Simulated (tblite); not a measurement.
**C$_{4}$H$_{12}$OSSi$_{3}$: geometry relaxation**

System: C$_{4}$H$_{12}$OSSi$_{3}$.
Method: GFN2-xTB geometry optimisation, gas phase (tblite 0.8.0).

It belongs to a series of runs on one base structure; here: H on C replaced by SSiH3.

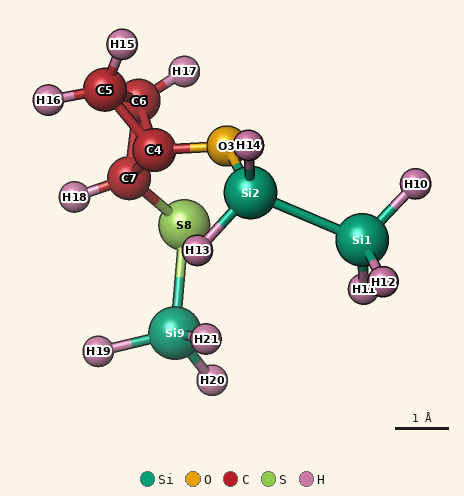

**Figure 1.** The structure as given in the input (ball-and-stick view, seen at a tilt; atoms are numbered from 1 in the order of the input).

Input file
```
{"job": {"kind": "relax", "xc": "GFN2-xTB", "basis": "xTB"}, "charge": 0, "multiplicity": 1}
Si     2.249400    -2.177000    -1.397700
Si     1.726600    -0.809200     0.387800
O      1.089600     0.620500    -0.129500
C      0.028600     1.184600     0.649600
C      0.211500     2.407500     1.467000
C     -0.405200     2.552900     0.112500
C     -1.356100     1.417100     0.162500
S     -1.933000     0.738300    -1.327900
Si    -2.672100    -1.206000    -0.769200
H      3.227000    -1.532500    -2.300000
H      1.016200    -2.503400    -2.186000
H      2.823100    -3.462300    -0.921300
H      0.748400    -1.494100     1.301600
H      2.949400    -0.522700     1.204400
H      1.218300     2.791200     1.600700
H     -0.413700     2.559700     2.347000
H      0.144800     2.864000    -0.761800
H     -2.140300     1.482500     0.919100
H     -3.620900    -1.030900     0.369600
H     -3.362800    -1.822600    -1.920600
H     -1.537600    -2.040900    -0.336400
```

The first line tells a small driver script what to run in tblite; the rest is the geometry in Å.

Run as:
```bash
OMP_NUM_THREADS=1 python <driver script> task.json out
```

Log
```
step      E/eV     max force
  0    -738.92180    2.274
  1    -739.09081    1.326
  2    -739.19387    1.002
  3    -739.25420    0.662
  4    -739.29352    0.624
  5    -739.33387    0.599
  6    -739.37731    0.640
  7    -739.42522    0.587
  8    -739.47397    0.529
  9    -739.51185    0.351
 10    -739.53383    0.299
 11    -739.54928    0.269
 12    -739.56518    0.275
 13    -739.57900    0.237
 14    -739.58716    0.172
 15    -739.59115    0.215
 16    -739.59438    0.163
 17    -739.59798    0.130
 18    -739.60150    0.133
 19    -739.60348    0.117
 20    -739.60537    0.107
 21    -739.60718    0.107
 22    -739.60892    0.099
 23    -739.61033    0.081
 24    -739.61167    0.086
 25    -739.61314    0.105
 26    -739.61476    0.127
 27    -739.61634    0.110
 28    -739.61771    0.089
 29    -739.61882    0.091
 30    -739.61973    0.069
 31    -739.62056    0.075
 32    -739.62150    0.085
 33    -739.62278    0.119
 34    -739.62434    0.123
 35    -739.62571    0.086
 36    -739.62654    0.050
 37    -739.62701    0.042
 38    -739.62744    0.053
 39    -739.62798    0.057
 40    -739.62864    0.070
 41    -739.62940    0.074
 42    -739.63020    0.077
 43    -739.63093    0.080
 44    -739.63156    0.063
 45    -739.63217    0.051
 46    -739.63289    0.067
 47    -739.63373    0.093
 48    -739.63459    0.082
 49    -739.63541    0.065
 50    -739.63625    0.065
 51    -739.63720    0.070
 52    -739.63817    0.076
 53    -739.63899    0.063
 54    -739.63965    0.060
 55    -739.64037    0.070
 56    -739.64130    0.087
 57    -739.64228    0.081
 58    -739.64300    0.065
 59    -739.64343    0.047
 60    -739.64382    0.051
 61    -739.64439    0.062
 62    -739.64520    0.074
 63    -739.64611    0.089
 64    -739.64679    0.068
 65    -739.64716    0.047
 66    -739.64741    0.039
 67    -739.64761    0.029
 68    -739.64785    0.037
 69    -739.64803    0.033
 70    -739.64827    0.043
 71    -739.64848    0.040
 72    -739.64867    0.031
 73    -739.64880    0.024
 74    -739.64892    0.026
 75    -739.64905    0.038
 76    -739.64925    0.045
 77    -739.64950    0.042
 78    -739.64974    0.034
 79    -739.64990    0.028
 80    -739.65002    0.029
 81    -739.65017    0.033
 82    -739.65039    0.041
 83    -739.65066    0.046
 84    -739.65090    0.035
 85    -739.65109    0.036
 86    -739.65129    0.042
 87    -739.65160    0.040
 88    -739.65208    0.054
 89    -739.65266    0.063
 90    -739.65319    0.049
 91    -739.65366    0.057
 92    -739.65408    0.055
 93    -739.65451    0.045
 94    -739.65491    0.048
 95    -739.65521    0.038
 96    -739.65539    0.041
 97    -739.65559    0.032
 98    -739.65577    0.024
 99    -739.65591    0.026
100    -739.65597    0.028
101    -739.65603    0.027
102    -739.65608    0.025
103    -739.65620    0.027
104    -739.65641    0.040
105    -739.65673    0.049
106    -739.65707    0.044
107    -739.65729    0.027
108    -739.65743    0.025
109    -739.65756    0.032
110    -739.65777    0.038
111    -739.65812    0.057
112    -739.65855    0.053
113    -739.65891    0.054
114    -739.65922    0.040
115    -739.65946    0.040
116    -739.65981    0.045
117    -739.66020    0.049
118    -739.66089    0.051
119    -739.66155    0.056
120    -739.66191    0.067
121    -739.66208    0.055
122    -739.66252    0.043
123    -739.66282    0.031
124    -739.66331    0.047
125    -739.66385    0.060
126    -739.66453    0.061
127    -739.66523    0.060
128    -739.66571    0.035
129    -739.66581    0.064
130    -739.66610    0.051
131    -739.66626    0.034
132    -739.66646    0.027
133    -739.66697    0.030
134    -739.66723    0.034
135    -739.66753    0.032
136    -739.66769    0.031
137    -739.66784    0.025
138    -739.66800    0.034
139    -739.66821    0.036
140    -739.66858    0.037
141    -739.66895    0.041
142    -739.66930    0.048
143    -739.66969    0.048
144    -739.67021    0.049
145    -739.67097    0.066
146    -739.67194    0.073
147    -739.67296    0.084
148    -739.67338    0.144
149    -739.67502    0.111
150    -739.67664    0.078
151    -739.68075    0.111
152    -739.68579    0.167
153    -739.68976    0.243
154    -739.68924    0.235
155    -739.69756    0.134
156    -739.69974    0.105
157    -739.70207    0.105
158    -739.70375    0.083
159    -739.70489    0.076
160    -739.70598    0.069
161    -739.70704    0.076
162    -739.70798    0.064
163    -739.70847    0.061
164    -739.70900    0.051
165    -739.70945    0.042
166    -739.70984    0.048
167    -739.71018    0.035
168    -739.71054    0.038
169    -739.71105    0.057
170    -739.71167    0.065
171    -739.71234    0.052
172    -739.71291    0.046
173    -739.71333    0.046
174    -739.71374    0.055
175    -739.71427    0.059
176    -739.71490    0.050
177    -739.71547    0.040
178    -739.71594    0.050
179    -739.71643    0.064
180    -739.71724    0.081
181    -739.71841    0.089
182    -739.72000    0.090
183    -739.72174    0.098
184    -739.72360    0.091
185    -739.72533    0.080
186    -739.72659    0.110
187    -739.72827    0.102
188    -739.73003    0.103
189    -739.73260    0.093
190    -739.73467    0.090
191    -739.73834    0.120
192    -739.74206    0.149
193    -739.74522    0.148
194    -739.74183    0.295
195    -739.74998    0.215
196    -739.75186    0.134
197    -739.75524    0.089
198    -739.75908    0.125
199    -739.76203    0.117
200    -739.76438    0.116
201    -739.76607    0.108
202    -739.76766    0.103
203    -739.76958    0.095
204    -739.77132    0.090
205    -739.77296    0.088
206    -739.77412    0.092
207    -739.77518    0.083
208    -739.77626    0.066
209    -739.77749    0.053
210    -739.77833    0.051
211    -739.77915    0.043
212    -739.77976    0.043
213    -739.78024    0.051
214    -739.78060    0.041
215    -739.78092    0.039
216    -739.78120    0.035
217    -739.78146    0.031
218    -739.78167    0.030
219    -739.78182    0.027
220    -739.78192    0.025
221    -739.78200    0.023
222    -739.78209    0.021
223    -739.78219    0.022
224    -739.78228    0.018
225    -739.78235    0.015
226    -739.78240    0.013
227    -739.78245    0.013
228    -739.78248    0.011
229    -739.78250    0.010
```

Trajectory as extended XYZ (Å, eV, eV/Å), 5 of the 230 frames kept, from step=0 to step=229
```
21
Properties=species:S:1:pos:R:3:forces:R:3 step=0 energy=-738.92180
Si    2.2494   -2.1770   -1.3977   -0.3450   0.1170  -0.1590
Si    1.7266   -0.8092    0.3878    0.3870  -0.4640   0.2200
O     1.0896    0.6205   -0.1295   -1.2510  -0.6380   1.5310
C     0.0286    1.1846    0.6496    1.8790  -0.7140  -1.0640
C     0.2115    2.4075    1.4670   -0.0830   0.2800   0.2270
C    -0.4052    2.5529    0.1125    0.2060   1.0210  -0.2990
C    -1.3561    1.4171    0.1625   -0.1410   0.2580   1.1080
S    -1.9330    0.7383   -1.3279   -0.4510  -0.5830  -1.3900
Si   -2.6721   -1.2060   -0.7692   -0.2490  -0.3990   0.3750
H     3.2270   -1.5325   -2.3000   -0.1520  -0.2340   0.0650
H     1.0162   -2.5034   -2.1860    0.4940   0.0200   0.1610
H     2.8231   -3.4623   -0.9213   -0.1410   0.3480  -0.1470
H     0.7484   -1.4941    1.3016    0.3000   0.3760  -0.2250
H     2.9494   -0.5227    1.2044   -0.4820   0.0470  -0.1150
H     1.2183    2.7912    1.6007   -0.0730  -0.1110  -0.0910
H    -0.4137    2.5597    2.3470    0.0200  -0.1620  -0.1800
H     0.1448    2.8640   -0.7618   -0.4700   0.3290   0.1110
H    -2.1403    1.4825    0.9191    0.0900  -0.1230   0.0600
H    -3.6209   -1.0309    0.3696    0.3500   0.0210  -0.3940
H    -3.3628   -1.8226   -1.9206    0.2760   0.4140   0.2750
H    -1.5376   -2.0409   -0.3364   -0.1620   0.1970  -0.0690
21
Properties=species:S:1:pos:R:3:forces:R:3 step=57 energy=-739.64228
Si    2.2244   -2.1433   -1.3494   -0.0300  -0.0320  -0.0440
Si    1.6706   -0.9774    0.5437    0.0110   0.0460  -0.0060
O     0.7805    0.1998   -0.1634   -0.0330   0.0120   0.0530
C     0.0170    1.1651    0.3803    0.0070  -0.0010  -0.0150
C     0.2912    2.2610    1.3530    0.0070  -0.0250   0.0070
C    -0.3485    2.5582    0.0216   -0.0380  -0.0150  -0.0400
C    -1.4154    1.5041    0.1303    0.0060  -0.0570   0.0310
S    -2.1616    0.8609   -1.3808    0.0110   0.0800   0.0010
Si   -2.5545   -1.1378   -0.7251   -0.0150  -0.0070   0.0020
H     3.1780   -1.4463   -2.2187    0.0100  -0.0200   0.0010
H     1.0661   -2.4805   -2.1882    0.0330  -0.0060   0.0010
H     2.8414   -3.4143   -0.9562    0.0240  -0.0050  -0.0140
H     0.8442   -1.6636    1.5483   -0.0120  -0.0230   0.0410
H     2.7422   -0.3540    1.3345    0.0020   0.0080   0.0020
H     1.3258    2.5455    1.4866    0.0330   0.0360  -0.0210
H    -0.3038    2.3363    2.2569   -0.0270   0.0110   0.0280
H    -0.1266    3.2581   -0.7524    0.0090  -0.0160  -0.0040
H    -2.1268    1.5412    0.9526   -0.0040  -0.0010  -0.0080
H    -3.4333   -1.0432    0.4396    0.0100  -0.0010  -0.0100
H    -3.2018   -1.7339   -1.8787   -0.0200   0.0050  -0.0050
H    -1.3183   -1.8190   -0.3633    0.0180   0.0110   0.0010
21
Properties=species:S:1:pos:R:3:forces:R:3 step=114 energy=-739.65922
Si    2.3029   -2.1684   -1.2786    0.0190  -0.0100  -0.0030
Si    1.7158   -0.9254    0.5599    0.0210  -0.0280  -0.0110
O     0.5747    0.0365   -0.1102    0.0160  -0.0080   0.0160
C    -0.0941    1.0763    0.4216    0.0210   0.0070   0.0010
C     0.3067    2.1717    1.3503    0.0000   0.0060   0.0150
C    -0.3445    2.4905    0.0319    0.0210  -0.0040   0.0080
C    -1.4924    1.5329    0.1847    0.0100  -0.0030  -0.0130
S    -2.3034    0.9876   -1.3293   -0.0390  -0.0080  -0.0030
Si   -2.6412   -1.0685   -0.8340   -0.0020   0.0090  -0.0150
H     3.2356   -1.4780   -2.1775   -0.0090  -0.0040   0.0040
H     1.1852   -2.6168   -2.1151   -0.0160   0.0030  -0.0010
H     2.9914   -3.3807   -0.8227    0.0040   0.0010   0.0030
H     1.1257   -1.6271    1.7132    0.0040   0.0110  -0.0060
H     2.7693   -0.0874    1.1541   -0.0030   0.0020  -0.0020
H     1.3673    2.3716    1.4354   -0.0080  -0.0010   0.0190
H    -0.2478    2.3284    2.2703   -0.0050   0.0060   0.0020
H    -0.0727    3.1327   -0.7752   -0.0090   0.0100   0.0000
H    -2.1866    1.6399    1.0152   -0.0190   0.0130  -0.0270
H    -3.2929   -1.0760    0.4726   -0.0030  -0.0130   0.0070
H    -3.5145   -1.5044   -1.9095   -0.0030  -0.0060   0.0150
H    -1.3934   -1.8187   -0.7856    0.0000   0.0150  -0.0060
21
Properties=species:S:1:pos:R:3:forces:R:3 step=172 energy=-739.71291
Si    2.0667   -2.2816   -1.1662    0.0060  -0.0120  -0.0440
Si    1.8142   -0.6912    0.4678    0.0030  -0.0080   0.0100
O     0.2475   -0.2305    0.2975    0.0010   0.0140  -0.0090
C    -0.3099    0.9384    0.6639   -0.0060  -0.0170  -0.0150
C     0.1002    2.0194    1.6055   -0.0050   0.0160  -0.0280
C    -0.2092    2.3437    0.1701   -0.0040   0.0250  -0.0160
C    -1.5197    1.6124    0.1183   -0.0050   0.0080   0.0020
S    -2.1499    1.0790   -1.4837    0.0250   0.0250   0.0020
Si   -2.3968   -1.0188   -1.0948    0.0080  -0.0140  -0.0150
H     2.7207   -1.7207   -2.3543    0.0060  -0.0120  -0.0160
H     0.8557   -2.9499   -1.6540    0.0050  -0.0050   0.0370
H     2.9525   -3.3388   -0.6733    0.0170  -0.0110   0.0140
H     1.9900   -1.0924    1.8735   -0.0020   0.0320  -0.0090
H     2.6932    0.4821    0.3042   -0.0310  -0.0270  -0.0010
H     1.1409    2.0385    1.9031   -0.0090  -0.0080   0.0220
H    -0.5895    2.3453    2.3778    0.0110  -0.0120   0.0190
H     0.3431    2.8467   -0.5917   -0.0130   0.0010   0.0010
H    -2.3294    1.9110    0.7786   -0.0060   0.0050   0.0360
H    -2.4456   -1.1799    0.3493   -0.0040  -0.0100   0.0230
H    -3.6795   -1.3489   -1.6998    0.0010   0.0100  -0.0150
H    -1.3039   -1.7466   -1.7202    0.0020   0.0010   0.0010
21
Properties=species:S:1:pos:R:3:forces:R:3 step=229 energy=-739.78250
Si    1.8436   -2.5403   -0.9115   -0.0030  -0.0010  -0.0050
Si    1.8522   -0.5079    0.1544   -0.0010   0.0000   0.0080
O     0.2444   -0.1748    0.2282    0.0070   0.0030   0.0050
C    -0.3329    0.9336    0.7271   -0.0050  -0.0010  -0.0040
C     0.0766    1.9135    1.7749   -0.0030  -0.0040   0.0020
C    -0.3059    2.3903    0.4026    0.0030  -0.0020  -0.0020
C    -1.5880    1.6120    0.3079    0.0010   0.0020  -0.0030
S    -2.2408    1.2667   -1.3357   -0.0040  -0.0020   0.0040
Si   -2.1030   -0.8774   -1.4094   -0.0020   0.0040  -0.0020
H     1.8509   -2.4299   -2.3746    0.0010   0.0020  -0.0010
H     0.7261   -3.4280   -0.5718    0.0030   0.0060   0.0060
H     3.0782   -3.2454   -0.5538    0.0040  -0.0030   0.0010
H     2.3736   -0.4728    1.5315   -0.0020  -0.0030  -0.0090
H     2.5377    0.6080   -0.5197   -0.0060  -0.0060   0.0010
H     1.1277    1.9387    2.0338    0.0010   0.0020  -0.0020
H    -0.5888    2.1107    2.6095    0.0000   0.0050   0.0070
H     0.1904    3.0056   -0.3138   -0.0010   0.0000   0.0010
H    -2.3855    1.7918    1.0245    0.0010  -0.0010  -0.0030
H    -2.2591   -1.3744   -0.0513    0.0070   0.0000  -0.0010
H    -3.2509   -1.2286   -2.2344    0.0030   0.0020   0.0000
H    -0.8553   -1.2744   -2.0471   -0.0030  -0.0020  -0.0010
```

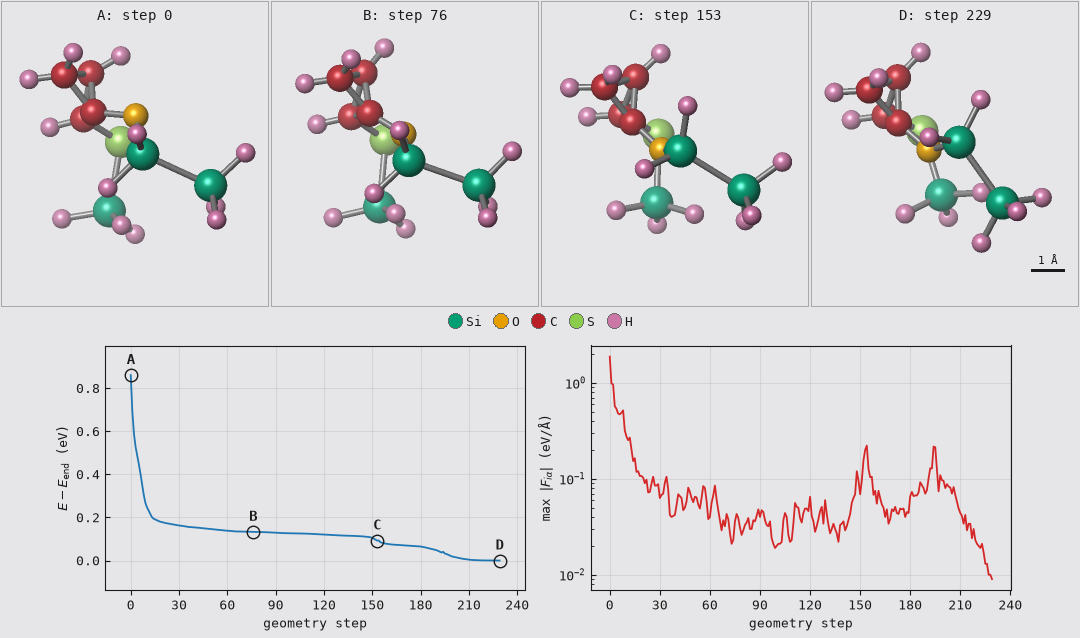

**Figure 2.** Frames of the relaxation (ball-and-stick view, seen at a tilt) above the curves, on which the letters mark them (steps are counted from 0).

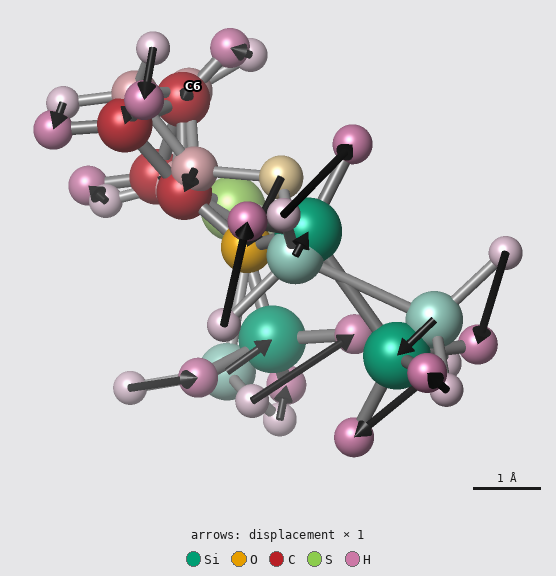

**Figure 3.** Start (faint) and end (solid) with the displacements as black arrows, at true length (ball-and-stick view, seen at a tilt). The two geometries are laid on each other by the best rigid fit. Over 229 geometry steps the energy falls by 0.861 eV. The largest force component goes from 1.9 to 0.009 eV/Å. H14 moves most after the best rigid fit: 2.15 Å. Largest moves by element: H 2.15 Å, O 1.20 Å, Si 0.84 Å, S 0.58 Å, C 0.51 Å. Distances before and after: O3–C4 1.432 → 1.346 Å, C7–S8 1.736 → 1.802 Å, C4–C6 1.533 → 1.493 Å, Si9–H19 1.493 → 1.455 Å. Among the angles that change: O3–C4–C6 111.8° → 135.7°, C4–C6–H17 113.4° → 135.8°, O3–C4–C5 122.2° → 133.1°. (Atoms are counted from 1 in the order of the input.)

Results in brief

```json
{"quantity": "outcome", "value": "converged"}
{"quantity": "total energy", "value": "−739.7825 eV"}
{"quantity": "hardware", "value": "1 CPU thread, shared host"}
{"quantity": "wall time", "value": "2.6 s"}
{"quantity": "peak memory", "value": "0.18 GiB"}
```

Hardware used: one thread of AMD EPYC 9R45. The machine was shared with other jobs.
